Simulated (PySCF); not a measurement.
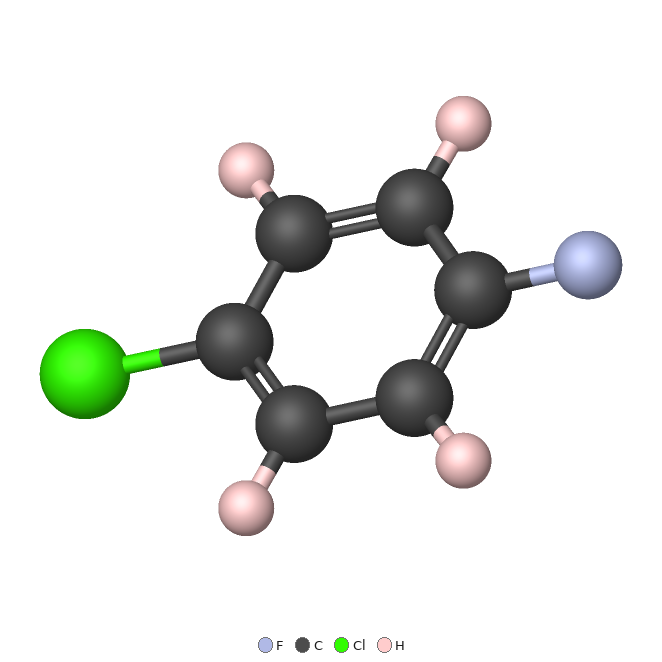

The geometry was computed by an optimisation with PBE0-D3(BJ)/def2-SVP. No frequency run is at hand to confirm it as a minimum.

Give the structural formula.

SMILES: Fc1ccc(Cl)cc1

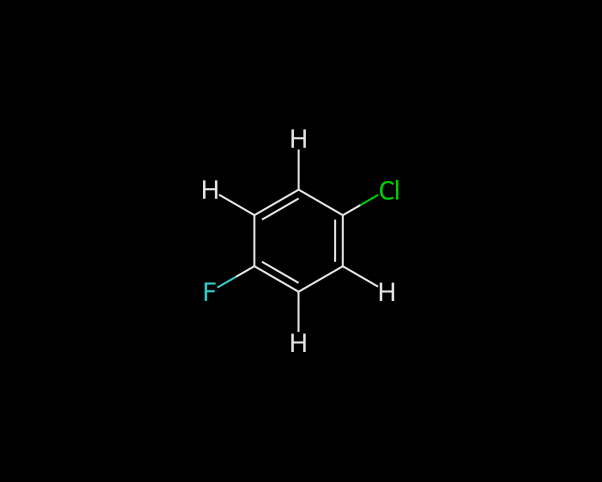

Timing: the PBE0-D3(BJ)/def2-SVP geometry optimisation behind this (12 atoms in its input) took 3.6 min of wall time on one thread (processor not recorded).
